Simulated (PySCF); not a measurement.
## Excited-state calculation of C4H3FOS

- system: C4H3FOS, SMILES Oc1ccc(F)s1
- method: TDDFT OPBE/def2-SVPD, vertical, gas phase, core orbitals frozen in the response (PySCF 2.14.0)

The geometry comes from this level: GFN2-xTB. It belongs to a series of runs on one base structure; here: OPBE/def2-SVPD; 1 states; guess sap.

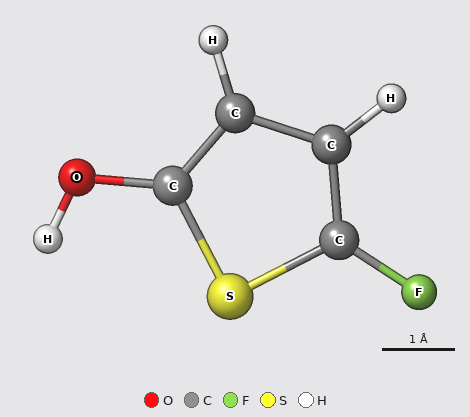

*The input geometry (ball-and-stick view, seen on its broad side).*

Bond lengths as drawn: C–C 1.35 to 1.42 Å, C–F 1.33 Å, C–H 1.07 Å, C–O 1.35 Å, C–S 1.74 to 1.75 Å and H–O 0.96 Å.

### Input
```
{"job": {"kind": "uv", "xc": "OPBE", "basis": "def2-SVPD", "nstates": 1, "ntriplets": 5, "tda": false, "scf": {"guess": "sap"}}, "charge": 0, "multiplicity": 1}
O      2.365422     0.148442     0.049646
C      1.021282     0.133422    -0.006788
C      0.215146    -0.897842     0.352218
C     -1.162045    -0.609139     0.178195
C     -1.362092     0.634076    -0.308577
F     -2.531336     1.214806    -0.584136
S      0.111833     1.512621    -0.577901
H      2.716903     0.992213    -0.256279
H      0.591430    -1.830073     0.726956
H     -1.957661    -1.293872     0.404138
```

The first line tells a small driver script what to run in PySCF; the rest is the geometry in Å.

Run as:
```bash
OMP_NUM_THREADS=1 python <driver script> task.json out
```

### What the program printed
```
final grid: 95512 points
cycle   1  E = -689.4012173053  dE =  3.365e+01  |g| = 7.735e+00  |ddm| = 2.821e+02
cycle   2  E = -612.1663085127  dE =  7.723e+01  |g| = 1.622e+01  |ddm| = 3.700e+02
cycle   3  E = -686.7238854056  dE = -7.456e+01  |g| = 9.936e+00  |ddm| = 2.354e+02
cycle   4  E = -717.1620405817  dE = -3.044e+01  |g| = 5.056e+00  |ddm| = 2.055e+01
cycle   5  E = -699.4663473871  dE =  1.770e+01  |g| = 7.006e+00  |ddm| = 2.372e+01
cycle   6  E = -725.1205273757  dE = -2.565e+01  |g| = 2.436e+00  |ddm| = 2.754e+01
cycle   7  E = -726.2047000398  dE = -1.084e+00  |g| = 1.748e+00  |ddm| = 1.193e+01
cycle   8  E = -726.8061373100  dE = -6.014e-01  |g| = 7.223e-01  |ddm| = 5.267e+00
cycle   9  E = -726.8771087046  dE = -7.097e-02  |g| = 5.516e-01  |ddm| = 1.890e+00
cycle  10  E = -726.9362095528  dE = -5.910e-02  |g| = 1.212e-01  |ddm| = 1.094e+00
cycle  11  E = -726.9392726829  dE = -3.063e-03  |g| = 5.214e-02  |ddm| = 5.935e-01
cycle  12  E = -726.9397276697  dE = -4.550e-04  |g| = 2.907e-02  |ddm| = 1.234e-01
cycle  13  E = -726.9399072956  dE = -1.796e-04  |g| = 1.386e-02  |ddm| = 1.071e-01
cycle  14  E = -726.9399542814  dE = -4.699e-05  |g| = 3.590e-03  |ddm| = 6.899e-02
cycle  15  E = -726.9399583531  dE = -4.072e-06  |g| = 7.806e-04  |ddm| = 1.305e-02
cycle  16  E = -726.9399585276  dE = -1.745e-07  |g| = 1.665e-04  |ddm| = 2.831e-03
cycle  17  E = -726.9399585345  dE = -6.916e-09  |g| = 4.554e-05  |ddm| = 4.584e-04
cycle  18  E = -726.9399585348  dE = -3.233e-10  |g| = 2.984e-05  |ddm| = 1.708e-04
converged SCF energy = -726.9399585348

Static polarisability (au): isotropic 67.898, principal 43.532 77.109 83.054

Singlet excitations
state   eV       nm        f      main configurations
  1   3.7665    329.2   0.00004   H->L 1.00

Triplet excitations (Tamm-Dancoff, eV): 3.4118 3.5923 4.7535 4.9659 5.0265
```

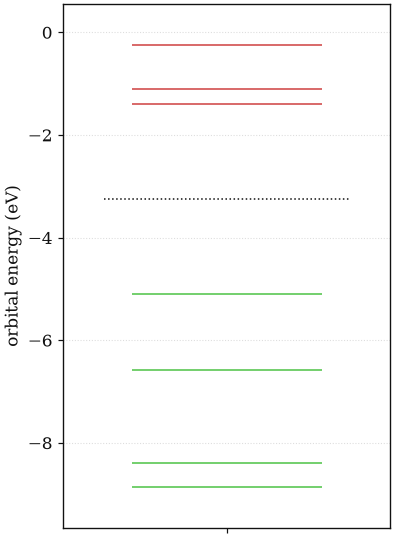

*Orbital energies near the frontier; the dotted line parts filled from empty levels, and levels within 0.02 eV of each other stand side by side.*

Highest filled −5.10 eV, lowest empty −1.40 eV, 3.70 eV apart.

### Summary

| quantity | value |
| --- | --- |
| outcome | converged |
| total energy | −726.939959 hartree |
| HOMO | −5.10 eV |
| LUMO | −1.40 eV |
| dipole moment | 1.29 D |
| mean polarisability | 67.90 a.u. |
| lowest singlet excitation | 3.77 eV |
| hardware | 1 CPU thread, shared host |
| wall time | 15 s |
| peak memory | 0.5 GiB |

### Notes

Settings chosen away from the usual ones: OPBE/def2-SVPD; 1 states; guess sap.

Hardware: one thread of AMD EPYC 9R45. The machine was shared with other jobs.
